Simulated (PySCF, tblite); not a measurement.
# C2H8BGaO: geometry, infrared bands, NMR shifts and spin-spin couplings

Wanted: the infrared bands, NMR shifts and spin-spin couplings of C2H8BGaO (`CCB[O][GaH2]`), by calculation.

Programs: tblite 0.8.0 and PySCF 2.14.0, with density-fitted response routines of our own. Each step states its level of theory. These are calculated values for one molecule in the gas phase, unless marked as measured. Atoms are numbered from 0 throughout.

## (1) The starting structure

13 atoms, charge 0, multiplicity 1; geometry from: force field or distance geometry start.

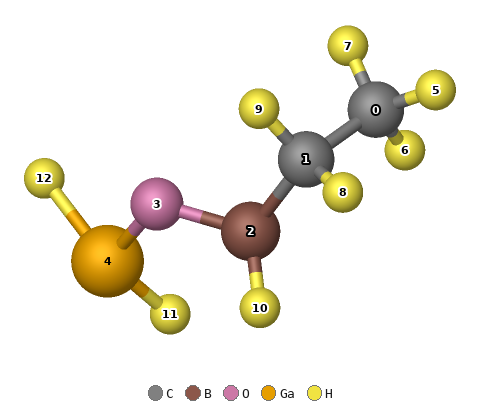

As it starts; carbon grey, boron brown, oxygen pink, gallium amber, hydrogen yellow, atoms numbered.

## (2) Relaxing the molecule with GFN2-xTB

The job: settings as JSON, then the geometry in Å.

```
{"job": {"kind": "relax", "xc": "GFN2-xTB", "basis": "xTB"}, "charge": 0, "multiplicity": 1}
C     -1.822700     0.299600     0.635900
C     -1.111900    -0.042000    -0.651300
B      0.371500    -0.607700    -0.381000
O      1.450900     0.335200    -0.721800
Ga     2.986200    -0.025600     0.001200
H     -2.940200     0.154600     0.515300
H     -1.539800    -0.343100     1.482800
H     -1.665300     1.361800     0.913600
H     -1.738800    -0.777700    -1.167900
H     -1.048600     0.879900    -1.250500
H      0.538100    -1.726500    -0.747400
H      2.945000    -1.032600     1.053800
H      3.571200     1.524600     0.299600
```

The run is started by

```console
OMP_NUM_THREADS=1 python probes_run.py task.json out
```

One launch serves the whole session: the jobs run in the order shown.

Standard output:

```text
step      E/eV     max force
  0    -404.31781    4.085
  1    -404.82854    2.739
  2    -405.11191    2.865
  3    -405.22761    0.929
  4    -405.28867    0.833
  5    -405.32900    0.729
  6    -405.38472    0.840
  7    -405.42139    0.703
  8    -405.45549    0.534
  9    -405.48157    0.601
 10    -405.50353    0.522
 11    -405.51839    0.296
 12    -405.52979    0.341
 13    -405.54339    0.460
 14    -405.56101    0.505
 15    -405.57990    0.410
 16    -405.59784    0.331
 17    -405.61535    0.331
 18    -405.63325    0.431
 19    -405.64672    0.366
 20    -405.65445    0.230
 21    -405.66012    0.199
 22    -405.66559    0.245
 23    -405.67168    0.295
 24    -405.67669    0.234
 25    -405.68035    0.177
 26    -405.68433    0.178
 27    -405.69083    0.287
 28    -405.70143    0.445
 29    -405.71508    0.481
 30    -405.72853    0.361
 31    -405.73977    0.296
 32    -405.74947    0.233
 33    -405.76061    0.371
 34    -405.76960    0.342
 35    -405.78228    0.303
 36    -405.79210    0.221
 37    -405.80052    0.193
 38    -405.80849    0.282
 39    -405.81905    0.342
 40    -405.82803    0.193
 41    -405.83485    0.278
 42    -405.83991    0.228
 43    -405.84361    0.257
 44    -405.84755    0.178
 45    -405.85046    0.112
 46    -405.85255    0.103
 47    -405.85388    0.103
 48    -405.85521    0.113
 49    -405.85725    0.116
 50    -405.86017    0.137
 51    -405.86332    0.144
 52    -405.86573    0.113
 53    -405.86766    0.119
 54    -405.86966    0.124
 55    -405.87250    0.144
 56    -405.87624    0.145
 57    -405.87944    0.120
 58    -405.88137    0.106
 59    -405.88376    0.162
 60    -405.88628    0.186
 61    -405.89034    0.170
 62    -405.89398    0.146
 63    -405.89702    0.121
 64    -405.89890    0.137
 65    -405.90015    0.120
 66    -405.90128    0.099
 67    -405.90262    0.068
 68    -405.90346    0.064
 69    -405.90417    0.073
 70    -405.90500    0.073
 71    -405.90588    0.067
 72    -405.90681    0.056
 73    -405.90758    0.057
 74    -405.90809    0.055
 75    -405.90853    0.046
 76    -405.90909    0.051
 77    -405.90995    0.073
 78    -405.91098    0.079
 79    -405.91172    0.102
 80    -405.91204    0.064
 81    -405.91273    0.091
 82    -405.91344    0.088
 83    -405.91440    0.072
 84    -405.91550    0.087
 85    -405.91680    0.070
 86    -405.91774    0.060
 87    -405.91832    0.053
 88    -405.91875    0.056
 89    -405.91949    0.073
 90    -405.92087    0.105
 91    -405.92294    0.102
 92    -405.92503    0.125
 93    -405.92660    0.078
 94    -405.92747    0.055
 95    -405.92786    0.059
 96    -405.92840    0.071
 97    -405.92908    0.096
 98    -405.92982    0.083
 99    -405.93045    0.086
100    -405.93107    0.086
101    -405.93204    0.090
102    -405.93276    0.085
103    -405.93333    0.064
104    -405.93396    0.058
105    -405.93486    0.074
106    -405.93611    0.085
107    -405.93781    0.150
108    -405.93737    0.273
109    -405.94047    0.108
110    -405.94179    0.153
111    -405.94459    0.100
112    -405.94037    0.376
113    -405.94931    0.115
114    -405.95243    0.113
115    -405.95846    0.241
116    -405.96638    0.190
117    -405.98137    0.248
118    -405.98062    0.461
119    -405.99267    0.561
120    -406.00203    0.234
121    -406.00791    0.139
122    -406.01195    0.179
123    -406.01398    0.204
124    -406.01608    0.122
125    -406.01668    0.078
126    -406.01755    0.101
127    -406.01955    0.109
128    -406.02070    0.097
129    -406.02247    0.083
130    -406.02371    0.074
131    -406.02478    0.100
132    -406.02581    0.119
133    -406.02547    0.214
134    -406.02849    0.117
135    -406.02940    0.079
136    -406.03090    0.076
137    -406.03210    0.078
138    -406.03365    0.104
139    -406.03545    0.107
140    -406.03695    0.111
141    -406.03776    0.127
142    -406.03866    0.096
143    -406.03917    0.061
144    -406.03960    0.045
145    -406.03997    0.048
146    -406.04021    0.047
147    -406.04050    0.043
148    -406.04071    0.047
149    -406.04096    0.040
150    -406.04127    0.037
151    -406.04159    0.025
152    -406.04178    0.024
153    -406.04185    0.021
154    -406.04189    0.018
155    -406.04194    0.018
156    -406.04201    0.018
157    -406.04208    0.013
158    -406.04212    0.011
159    -406.04214    0.007
```

Hardware: 1 thread of Arm Neoverse V1, shared host.

Relaxation path: (not every step is listed)

```tsv
step	energy from step 0 (eV)	largest force (eV/Å)
0	0.0000	4.0854
1	-0.5107	2.7394
2	-0.7941	2.8649
3	-0.9098	0.9292
4	-0.9709	0.8334
5	-1.0112	0.7290
6	-1.0669	0.8403
7	-1.1036	0.7031
8	-1.1377	0.5339
22	-1.3478	0.2455
36	-1.4743	0.2209
50	-1.5424	0.1367
64	-1.5811	0.1370
78	-1.5932	0.0787
92	-1.6072	0.1252
106	-1.6183	0.0850
120	-1.6842	0.2336
134	-1.7107	0.1174
148	-1.7229	0.0468
154	-1.7241	0.0181
155	-1.7241	0.0184
156	-1.7242	0.0177
157	-1.7243	0.0126
158	-1.7243	0.0112
159	-1.7243	0.0075
```

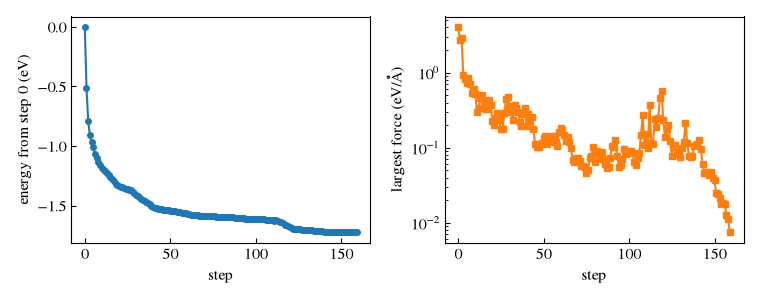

Energy and largest force along the relaxation.

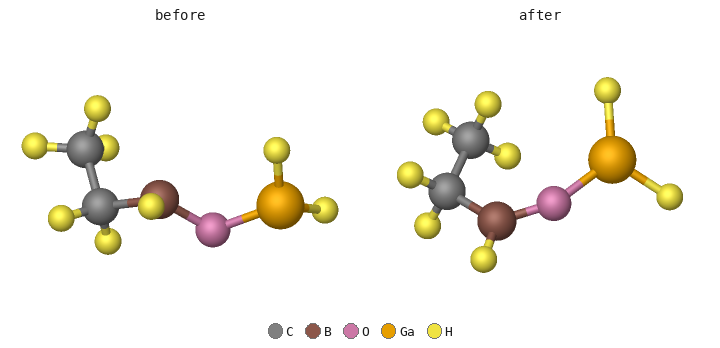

Before and after, at one scale.

Close pairs (by a distance rule), those that changed most:

```tsv
bond	before (Å)	after (Å)	change (Å)
B2–O3	1.473	1.334	-0.140
Ga4–H12	1.684	1.547	-0.137
Ga4–H11	1.457	1.553	+0.095
C0–H5	1.133	1.089	-0.045
C0–C1	1.510	1.526	+0.016
C1–B2	1.610	1.598	-0.012
C0–H7	1.109	1.099	-0.010
B2–H10	1.189	1.180	-0.009
```

The end geometry stands in the next job.

## (3) Infrared spectrum with GFN2-xTB

The job: settings as JSON, then the geometry in Å.

```
{"job": {"kind": "ir", "xc": "GFN2-xTB", "basis": "xTB"}, "charge": 0, "multiplicity": 1}
C     -1.144382     0.451986     0.669693
C     -1.242307    -0.266335    -0.673010
B      0.171653    -0.743118    -1.246124
O      1.302782    -0.443514    -0.606185
Ga     2.235863     0.241778     0.686946
H     -2.117908     0.792493     1.017816
H     -0.718446    -0.217462     1.423995
H     -0.485073     1.327495     0.586722
H     -1.905077    -1.128614    -0.573761
H     -1.719962     0.392103    -1.402824
H      0.227488    -1.362397    -2.249399
H      1.878113     0.013023     2.180300
H      3.512867     0.943049     0.168105
```

Standard output:

```text
mode    cm-1     km/mol
  1      48.5      0.14
  2      89.4      7.53
  3     107.4      2.28
  4     182.1      0.15
  5     258.3      0.82
  6     276.2      0.97
  7     413.7    132.60
  8     416.8     57.68
  9     430.4    107.04
 10     577.4     14.56
 11     594.8      6.78
 12     697.7    226.88
 13     807.9     92.45
 14     819.8     18.90
 15     969.6     25.56
 16     998.3     27.55
 17    1069.6     27.35
 18    1096.4      2.54
 19    1226.0      3.18
 20    1287.1    178.04
 21    1300.3    335.08
 22    1390.3      4.77
 23    1469.6      0.80
 24    1473.1      7.19
 25    1489.5      3.35
 26    1672.3    514.45
 27    1714.1    338.31
 28    2530.9    222.36
 29    2883.2     90.04
 30    2941.0     47.05
 31    2963.7     58.05
 32    2982.5     38.43
 33    3016.2     41.37
```

Which atoms move in the most intense modes:

```tsv
cm⁻¹	km/mol	atoms
414	132.6	H11 41 %, H12 40 %
430	107.0	H11 47 %, H12 47 %
698	226.9	H12 49 %, H11 48 %
1287	178.0	C1 27 %, B2 19 %, H8 17 %, H9 16 %
1300	335.1	B2 42 %, O3 23 %, H8 12 %
1672	514.5	H11 98 %
1714	338.3	H12 98 %
2531	222.4	H10 92 %
```

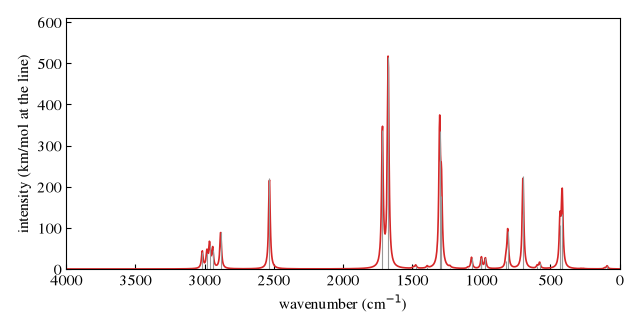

The infrared spectrum from these modes, unscaled. Lines are broadened to a width of 14 cm⁻¹ (Lorentzian).

## (4) Shielding tensors: PBE0/pcSseg-1

Same as in step 3 but for these lines:

```diff
@@ -1,2 +1,2 @@
-{"job": {"kind": "ir", "xc": "GFN2-xTB", "basis": "xTB"}, "charge": 0, "multiplicity": 1}
+{"job": {"kind": "nmr", "xc": "PBE0", "basis": "pcSseg-1"}, "charge": 0, "multiplicity": 1}
 C     -1.144382     0.451986     0.669693
```

Method: GIAO PBE0/pcSseg-1 NMR shielding, non-relativistic, gas phase.

Standard output:

```text
coarse grid: 47912 points
cycle   1  E = -2105.1281179813  dE = -1.777e-01  |g| = 1.229e+00  |ddm| = 3.165e+00
cycle   2  E = -2104.6377366426  dE =  4.904e-01  |g| = 2.002e+00  |ddm| = 1.840e+00
cycle   3  E = -2105.2854224327  dE = -6.477e-01  |g| = 3.798e-01  |ddm| = 1.436e+00
cycle   4  E = -2105.3103676127  dE = -2.495e-02  |g| = 9.385e-02  |ddm| = 2.711e-01
cycle   5  E = -2105.3114081655  dE = -1.041e-03  |g| = 1.446e-02  |ddm| = 6.836e-02
cycle   6  E = -2105.3114517289  dE = -4.356e-05  |g| = 4.799e-03  |ddm| = 1.585e-02
cycle   7  E = -2105.3114574598  dE = -5.731e-06  |g| = 9.480e-04  |ddm| = 4.299e-03
final grid: 101104 points
cycle   8  E = -2105.3114702043  dE = -1.039e-08  |g| = 1.067e-03  |ddm| = 1.863e-03
cycle   9  E = -2105.3114700748  dE =  1.295e-07  |g| = 1.311e-03  |ddm| = 1.639e-03
cycle  10  E = -2105.3114704738  dE = -3.990e-07  |g| = 1.635e-04  |ddm| = 9.198e-04
cycle  11  E = -2105.3114704787  dE = -4.867e-09  |g| = 1.350e-05  |ddm| = 1.050e-04
cycle  12  E = -2105.3114704787  dE = -5.866e-11  |g| = 3.740e-06  |ddm| = 1.624e-05
converged SCF energy = -2105.3114704787

GIAO shielding tensors (ppm)
atom      isotropic    diamagn.    paramagn.     s11        s22        s33       span
  0 C      174.448     250.049     -75.601    170.148    175.191    178.004      7.856
  1 C      166.932     253.384     -86.452    144.616    174.419    181.761     37.144
  2 B       50.071     191.689    -141.618      0.845     52.595     96.773     95.927
  3 O       80.657     400.886    -320.229    -71.815     -9.138    322.925    394.739
  4 Ga    1339.903    2638.969   -1299.066   1137.487   1277.426   1604.795    467.308
  5 H       30.363      29.995       0.368     25.334     28.427     37.328     11.994
  6 H       30.662      32.419      -1.757     26.518     29.629     35.840      9.322
  7 H       31.078      32.826      -1.748     26.937     30.831     35.467      8.530
  8 H       30.664      31.138      -0.474     26.206     29.108     36.678     10.472
  9 H       30.779      31.156      -0.377     26.458     28.992     36.887     10.429
 10 H       25.744      29.230      -3.486     24.140     24.699     28.394      4.253
 11 H       25.582      27.881      -2.299     19.151     21.685     35.909     16.758
 12 H       25.966      27.397      -1.431     20.048     20.382     37.469     17.421
```

Wall time 17 s (1 thread of Arm Neoverse V1, shared host); peak memory 0.71 GiB.

Shifts follow as δ = σ(reference) − σ, with reference shieldings (ppm) from runs at the same level and on the same kind of geometry: 1H TMS 31.72, 13C TMS 186.9, 17O H2O 336.1, 11B BF3·OEt2 100.1. The references are single molecules in the gas phase, so shifts against H2O, NH3, PH3, H3PO4 or CFCl3 are not on the usual liquid scales and can be off by tens of ppm. Atoms listed in one row are averaged.

```tsv
atoms	environment	σ (ppm)	δ (ppm)
C1	sp3 CH2 bonded to B	166.9	20.0
C0	methyl carbon	174.4	12.5
H10	hydrogen on a boron bonded to C, O	25.74	5.97
H11, H12	hydrogen on a Ga bonded to O	25.77	5.94
H5, H6, H7	hydrogen on a methyl carbon	30.70	1.02
H8, H9	hydrogen on an sp3 CH2 bonded to B	30.72	1.00
B2	boron bonded to C, O, H	50.1	50.0
O3	oxygen bonded to B, Ga	80.7	255.4
Ga4	Ga bonded to O, 2 H	1340	–
```

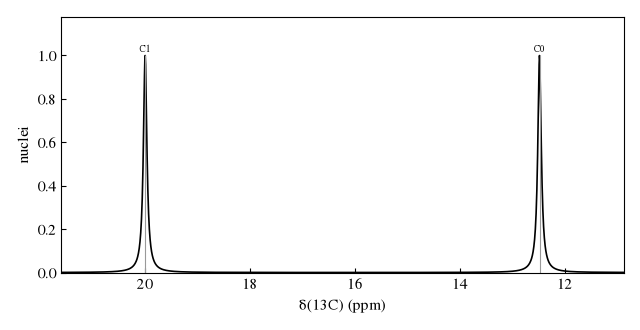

13C lines at the computed shifts, without couplings. Lines are broadened to a width of 0.08 ppm (Lorentzian).

The run also stored atomic charges by several schemes (e):

```tsv
atoms	Mulliken	IAO	Hirshfeld	ESP fit
C0	-0.31	-0.39	-0.12	-0.21
C1	-0.50	-0.43	-0.15	0.15
B2	0.45	0.29	0.19	0.31
O3	-0.68	-0.57	-0.29	-0.47
Ga4	0.66	0.72	0.51	0.83
```

ESP fit charges:

C0 -0.21; C1 0.15; B2 0.31; O3 -0.47; Ga4 0.83; H5 0.04; H6 0.05; H7 0.04; H8 -0.04; H9 -0.04; H10 -0.17; H11 -0.24; H12 -0.25

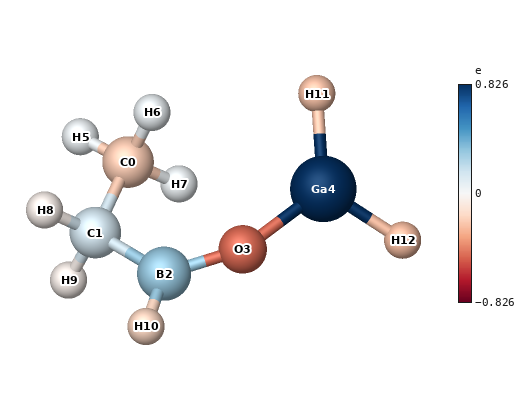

ESP fit charges, as colours on the atoms.

Mayer bond orders: C0–C1 1.07, C1–B2 0.94, B2–O3 1.25, O3–Ga4 0.73.

## (5) Spin-spin couplings: B3LYP/pcSseg-1+pcJ-1

Same as in step 4 but for these lines:

```diff
@@ -1,2 +1,2 @@
-{"job": {"kind": "nmr", "xc": "PBE0", "basis": "pcSseg-1"}, "charge": 0, "multiplicity": 1}
+{"job": {"kind": "j", "xc": "B3LYP", "basis": "pcJ-1"}, "charge": 0, "multiplicity": 1}
 C     -1.144382     0.451986     0.669693
```

With the program's defaults for keys left out, this is: B3LYP/pcJ-1 Ga:pcSseg-1 indirect spin-spin coupling, non-relativistic, gas phase.

Standard output:

```text
coarse grid: 47912 points
cycle   1  E = -2105.6635886063  dE = -1.918e-01  |g| = 1.349e+00  |ddm| = 2.961e+00
cycle   2  E = -2104.7903095810  dE =  8.733e-01  |g| = 2.470e+00  |ddm| = 2.162e+00
cycle   3  E = -2105.8357557054  dE = -1.045e+00  |g| = 5.268e-01  |ddm| = 1.793e+00
cycle   4  E = -2105.8831178420  dE = -4.736e-02  |g| = 1.232e-01  |ddm| = 3.622e-01
cycle   5  E = -2105.8849338547  dE = -1.816e-03  |g| = 2.611e-02  |ddm| = 1.047e-01
cycle   6  E = -2105.8850975321  dE = -1.637e-04  |g| = 8.190e-03  |ddm| = 2.972e-02
cycle   7  E = -2105.8851129417  dE = -1.541e-05  |g| = 1.616e-03  |ddm| = 6.662e-03
cycle   8  E = -2105.8851134918  dE = -5.501e-07  |g| = 5.929e-04  |ddm| = 1.388e-03
final grid: 101104 points
cycle   9  E = -2105.8850987834  dE = -2.067e-08  |g| = 7.107e-04  |ddm| = 1.433e-03
cycle  10  E = -2105.8850987326  dE =  5.081e-08  |g| = 8.717e-04  |ddm| = 9.689e-04
cycle  11  E = -2105.8850988914  dE = -1.588e-07  |g| = 3.772e-05  |ddm| = 5.226e-04
cycle  12  E = -2105.8850988918  dE = -3.324e-10  |g| = 7.457e-06  |ddm| = 3.486e-05
converged SCF energy = -2105.8850988918

Indirect spin-spin couplings (Hz)
  i      j    bonds     total        FC       PSO       DSO        SD
  0 C    1 C    1     32.515    32.513    -0.178     0.180         -
  0 C    2 B    2     -2.535    -2.483    -0.039     0.030    -0.043
  0 C    3 O    3     -1.391    -1.477     0.121    -0.035         -
  0 C    5 H    1    136.769   134.973     1.148     0.648         -
  0 C    6 H    1    131.600   129.674     1.155     0.772         -
  0 C    7 H    1    126.207   124.043     1.354     0.809         -
  0 C    8 H    2     -2.655    -2.734     0.251    -0.172         -
  0 C    9 H    2     -3.914    -3.971     0.228    -0.171         -
  0 C   10 H    3      2.868     2.862     0.314    -0.308         -
  0 C   11 H    5      3.221     3.148    -0.113     0.185         -
  0 C   12 H    5     -0.428    -0.065     0.132    -0.495         -
  1 C    2 B    1     51.753    52.853    -1.809     0.276     0.434
  1 C    3 O    2     -0.074    -0.783     0.739    -0.030         -
  1 C    5 H    2     -3.177    -3.241     0.282    -0.218         -
  1 C    6 H    2     -3.211    -3.384     0.272    -0.099         -
  1 C    7 H    2     -3.179    -3.442     0.348    -0.085         -
  1 C    8 H    1    125.017   122.704     1.525     0.789         -
  1 C    9 H    1    121.559   119.206     1.562     0.791         -
  1 C   10 H    2     20.181    20.388    -0.140    -0.067         -
  1 C   11 H    4      0.219     0.297     0.059    -0.137         -
  1 C   12 H    4     -0.496    -0.214     0.158    -0.439         -
  2 B    3 O    1    -12.521   -18.720     6.580    -0.189    -0.191
  2 B    5 H    3      9.263     9.204     0.504    -0.456     0.011
  2 B    6 H    3      2.083     2.119    -0.109     0.104    -0.030
  2 B    7 H    3      2.518     2.562    -0.132     0.114    -0.025
  2 B    8 H    2     -3.569    -3.651    -0.063    -0.004     0.149
  2 B    9 H    2     -4.208    -4.345    -0.039     0.006     0.170
  2 B   10 H    1    147.811   147.764    -1.473     1.066     0.454
  2 B   11 H    3     -0.264     0.124     0.234    -0.622    -0.000
  2 B   12 H    3      2.730     3.111     0.399    -0.794     0.014
  3 O    5 H    4     -0.367    -0.341    -0.160     0.134         -
  3 O    7 H    4     -0.165    -0.095     0.125    -0.194         -
  3 O    8 H    3     -1.908    -1.969    -0.024     0.085         -
  3 O    9 H    3     -1.639    -1.635    -0.072     0.068         -
  3 O   10 H    2    -16.416   -17.234     0.837    -0.019         -
  3 O   11 H    2     -8.339    -9.215     0.281     0.595         -
  3 O   12 H    2    -22.582   -23.315     0.315     0.418         -
  5 H    6 H    2    -12.897   -13.246     2.719    -2.370         -
  5 H    7 H    2    -13.141   -13.543     2.644    -2.242         -
  5 H    8 H    3      3.572     3.602     0.496    -0.525         -
  5 H    9 H    3      5.091     5.116     0.412    -0.437         -
  5 H   11 H    6      1.423     1.180     0.492    -0.249         -
  5 H   12 H    6     -1.130    -0.246     0.807    -1.691         -
  6 H    7 H    2    -12.032   -12.694     2.402    -1.741         -
  6 H    8 H    3      4.378     4.265     0.382    -0.270         -
  6 H    9 H    3     16.250    16.152     2.741    -2.643         -
  6 H   10 H    4     -0.310    -0.334     1.069    -1.045         -
  6 H   11 H    6      1.608     0.483    -1.413     2.539         -
  6 H   12 H    6     -1.899     0.125     0.608    -2.632         -
  7 H    8 H    3     15.042    14.918     2.729    -2.605         -
  7 H    9 H    3      3.507     3.358     0.452    -0.303         -
  7 H   10 H    4     -0.391    -0.410     1.132    -1.112         -
  7 H   11 H    6      0.956     0.700    -0.605     0.862         -
  7 H   12 H    6     -1.526    -0.108     0.057    -1.475         -
  8 H    9 H    2    -19.484   -19.833     2.476    -2.127         -
  8 H   10 H    3      0.461     0.385     0.352    -0.276         -
  8 H   11 H    5     -0.326    -0.227     0.487    -0.585         -
  8 H   12 H    5     -0.961    -0.096     0.899    -1.764         -
  9 H   10 H    3     -0.132    -0.210     0.455    -0.378         -
 10 H   11 H    4      1.437     2.269     0.967    -1.799         -
 10 H   12 H    4     -0.832    -0.243     0.716    -1.305         -
 11 H   12 H    2     87.787    92.824     1.447    -6.484         -
```

Run time: 43 s. Hardware: 1 thread of Arm Neoverse V1, shared host; peak memory 0.97 GiB.

Couplings of 1 Hz or more, nine at most for each number of bonds, with means over like pairs (isotopes 11B, 13C, 1H, 17O):

```tsv
pair	bonds	J (Hz)	Fermi contact (Hz)	dihedral (°)
B2–H10	1	147.8	147.8	–
C0–H5	1	131.5	129.6	–
C1–H8	1	123.3	121.0	–
C1–B2	1	51.8	52.9	–
C0–C1	1	32.5	32.5	–
B2–O3	1	-12.5	-18.7	–
H11–H12	2	87.8	92.8	–
C1–H10	2	20.2	20.4	–
H8–H9	2	-19.5	-19.8	–
O3–H10	2	-16.4	-17.2	–
O3–H11	2	-15.5	-16.3	–
H5–H6	2	-12.7	-13.2	–
B2–H8	2	-3.9	-4.0	–
C0–H8	2	-3.3	-3.4	–
C1–H5	2	-3.2	-3.4	–
H5–H8	3	8.0	7.9	–
B2–H5	3	4.6	4.6	–
C0–H10	3	2.9	2.9	177
O3–H8	3	-1.8	-1.8	-126
C0–O3	3	-1.4	-1.5	-4
B2–H11	3	1.2	1.6	–
```

The spin-dipole term was solved for some atoms only; pairs without it lack that part.

The response was solved for the nuclei of B, C, H alone, so couplings that need other nuclei can be missing.

Quadrupole couplings from the field gradients of the same density:

```tsv
atom	isotope	eQq/h (MHz)	η
Ga4	69Ga	146.4	0.37
O3	17O	5.695	0.72
B2	11B	4.264	0.36
```

Shifts (PBE0/pcSseg-1, unscaled) and these couplings together give the proton spectrum at 300 MHz below. Couplings to quadrupolar nuclei are left out.

1H NMR δ 5.97 (br, 1H), 5.94 (br, 2H), 1.02 (m, 3H), 1.00 (m, 2H).

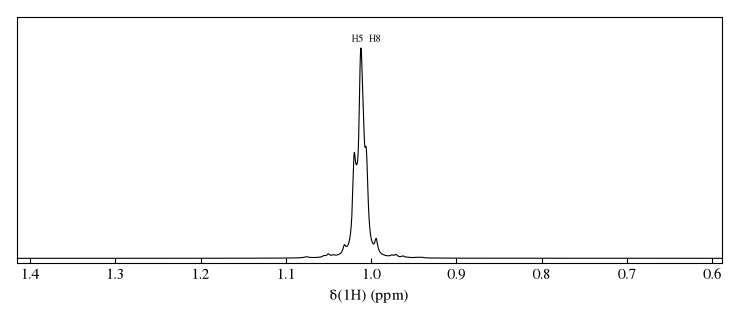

Simulated proton spectrum at 300 MHz, by exact diagonalisation of each spin system; lines 1.2 Hz wide, exchangeable protons uncoupled, protons on B, Al or Ga left out.

## (6) Outcome

```
                                                              quantity                       value
                             strongest single infrared mode (GFN2-xTB)       1672 cm⁻¹, 514 km/mol
                                          zero-point energy (GFN2-xTB)               57.5 kcal/mol
                                13C shifts against TMS (PBE0/pcSseg-1)              20.0, 12.5 ppm
1H shifts against TMS (PBE0/pcSseg-1, means over atoms taken as alike)  5.97, 5.94, 1.02, 1.00 ppm
                           11B shifts against BF3·OEt2 (PBE0/pcSseg-1)                    50.0 ppm
                                17O shifts against H2O (PBE0/pcSseg-1)                   255.4 ppm
                                      shieldings of Ga (PBE0/pcSseg-1)              Ga4 1339.9 ppm
                  largest coupling of the table (B3LYP/pcSseg-1+pcJ-1)    1J(B,H) B2–H10, 147.8 Hz
```

**Reading.** The optimisation took 159 steps and gained 1.724 eV; among the close pairs (by a distance rule), B2–O3 changed most, from 1.473 to 1.334 Å. All 33 modes are real, so the xTB geometry is a minimum. The strongest single mode, at 1672 cm⁻¹, moves mainly H11. Unscaled tight-binding wavenumbers are off by several per cent, some by more. Its intensities can rank the bands wrongly. At PBE0/pcSseg-1: Shielding is most anisotropic at Ga4 (span 467 ppm, paramagnetic term -1299 ppm). In the run at B3LYP/pcSseg-1+pcJ-1, the largest coupling of the table is B2–H10, 147.8 Hz, of which the Fermi-contact term gives 147.8 Hz. Couplings across rotatable bonds belong to this one conformer; where others are populated, the observed values are averages. Spin-orbit coupling is left out, which matters for shieldings and couplings at and beside the heavy atoms.
